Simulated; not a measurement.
**C3H9BN2: single point in a Gaussian basis from a Python script**

Aim: a single point in a Gaussian basis, for C3H9BN2, run from a script. SMILES: C=C(C)B(N)N.

All numbers are computed with the Python package of the program. Level of theory: PBE0/6-31G*.

## Step 1: The system

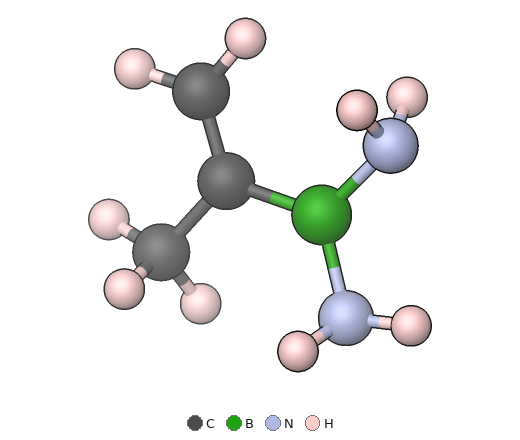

The structure that the script starts from, seen from a chosen angle (carbon dark grey, boron green, nitrogen light blue, hydrogen pink).

The script holds or builds the structure itself.

## Step 2: The script

File run_energy.py:

```python
# -*- coding: utf-8 -*-
"""Single point of C3H9BN2 in a Gaussian basis."""

import dft as az
from ase import Atoms

atoms = Atoms(["C", "C", "C", "B", "N", "N", "H", "H", "H", "H", "H", "H", "H", "H", "H"], positions=[
    (-1.4387, 1.0125, 0.4688),
    (-0.6645, 0.02, 0.002),
    (-1.2792, -1.3087, -0.3517),
    (0.9087, 0.195, -0.1135),
    (1.7646, -0.9751, -0.586),
    (1.5822, 1.5244, 0.2157),
    (-1.0265, 1.9743, 0.7556),
    (-2.5111, 0.8788, 0.5748),
    (-0.8206, -1.7109, -1.2798),
    (-1.1092, -2.0272, 0.4774),
    (-2.3727, -1.2189, -0.5287),
    (2.7603, -0.6594, -0.6005),
    (1.6959, -1.7192, 0.1442),
    (1.1494, 2.2588, -0.3883),
    (1.3613, 1.7557, 1.2101),
])
molecule = az.Crystal.molecule_from_ase(atoms)

calculation = (
    molecule.calculation()
    .basis(gaussian="6-31G*")
    .functional("pbe0")
    .accuracy("medium")
)
out = calculation.run()
data = out.report

print("reference energy %16.6f eV" % data["reference_energy_ev"])
print("total energy     %16.6f eV" % data["free_energy_ev"])
print("occupied (up, down):", data["n_occupied"], " virtual:", data["n_virtual"], " frozen:", data["n_frozen"])

field = data["mean_field"]
print("<S^2> =", round(abs(field["state"]["spin_squared"]), 4), " relativity:", field["relativity"])
print("passes:", field["passes"])
if "symmetry" in field:
    print("occupied orbitals by irrep:", field["symmetry"]["occupied"])
```

## Step 3: Launch

Command:

```bash
python run_energy.py
```

Standard output:

```text
reference energy     -6906.123179 eV
total energy         -6906.123179 eV
occupied (up, down): [23, 23]  virtual: [85, 85]  frozen: 0
<S^2> = 0.0  relativity: none
passes: {'evaluations': 16, 'products': 13}
occupied orbitals by irrep: [{'A': 23}, {'A': 23}]
```

It took 4.8 s on 1 thread of Arm Neoverse V1, shared host; peak memory 0.28 GiB.

Lines on the test bed's own set-up are left out of the output.

A comment line of the script is reworded here; the code is as run.

## Step 4: What the engine kept of the run

The report of the run holds:

```tsv
item	value
SCF cycles in all	18
orbitals	108
total energy (eV)	-6906.12318
```

## Step 5: Again, from the shell

Run from a file, the same calculation prints its log.

File input.yaml:

```yaml
crystal:
  periodic: [false, false, false]
  atoms:
    - { symbol: C, position_ang: [-1.4387, 1.0125, 0.4688] }
    - { symbol: C, position_ang: [-0.6645, 0.02, 0.002] }
    - { symbol: C, position_ang: [-1.2792, -1.3087, -0.3517] }
    - { symbol: B, position_ang: [0.9087, 0.195, -0.1135] }
    - { symbol: "N", position_ang: [1.7646, -0.9751, -0.586] }
    - { symbol: "N", position_ang: [1.5822, 1.5244, 0.2157] }
    - { symbol: H, position_ang: [-1.0265, 1.9743, 0.7556] }
    - { symbol: H, position_ang: [-2.5111, 0.8788, 0.5748] }
    - { symbol: H, position_ang: [-0.8206, -1.7109, -1.2798] }
    - { symbol: H, position_ang: [-1.1092, -2.0272, 0.4774] }
    - { symbol: H, position_ang: [-2.3727, -1.2189, -0.5287] }
    - { symbol: H, position_ang: [2.7603, -0.6594, -0.6005] }
    - { symbol: H, position_ang: [1.6959, -1.7192, 0.1442] }
    - { symbol: H, position_ang: [1.1494, 2.2588, -0.3883] }
    - { symbol: H, position_ang: [1.3613, 1.7557, 1.2101] }
accuracy: medium
basis:
  gaussian: { orbitals: "6-31G*" }
hamiltonian:
  xc: pbe0
```

Command:

```bash
dft run input.yaml --threads 1 --pin off --max-ram 4096MiB --backend cpu --events-out ev --progress --plain --runs-dir out
```

Standard output:

```text
Warning: RAYON_NUM_THREADS=1 ignored (pool sized by the plan → 1); use --threads N
Engine: dft, aarch64-unknown-linux-gnu
Functional definition: PBE0
  parameter a = 0.25
  parameter kappa = 0.804
  parameter beta = 0.06672455060314922
  exchange = (1 - a)*pbe_x(kappa = kappa, mu = beta*pi^2/3) + a*exact_x
  correlation = pbe_c(beta = beta)
1450 factors; their error is unknown
mean field evaluation 1: about -6895.6932 eV, gradient 7.1e1 eV
mean field evaluation 2: about -6890.5354 eV, gradient 8.4e1 eV
mean field evaluation 4: about -6906.1514 eV, gradient 2.9e0 eV
mean field evaluation 8: about -6906.1672 eV, gradient 1.1e-1 eV
mean field evaluation 16: about -6906.1232 eV, gradient 1.2e-4 eV
mean field -6906.12315862 eV, -253.7953449408 hartree, gradient 3.8e-5 eV, S^2 0.000000; 0 other end points of the search recorded, 0 dependent functions left out
reference -6906.12317867 eV, -253.7953456777 hartree; 23, 23 occupied and 85, 85 virtual orbitals, 1450 factors
Total energy: -6906.12317867 eV, -253.7953456777 hartree
```

It took 4.3 s on 1 thread of Arm Neoverse V1, shared host; peak memory 0.21 GiB.

Script and command line differ by 0.000 meV in the energy.

## Step 6: Results

```
    quantity          value
total energy  -6906.1232 eV
```

In words: The run converged in 18 cycles with 108 orbitals. The geometry is a force-field or estimated start, not a minimum of this method, and the basis set is short of its limit.
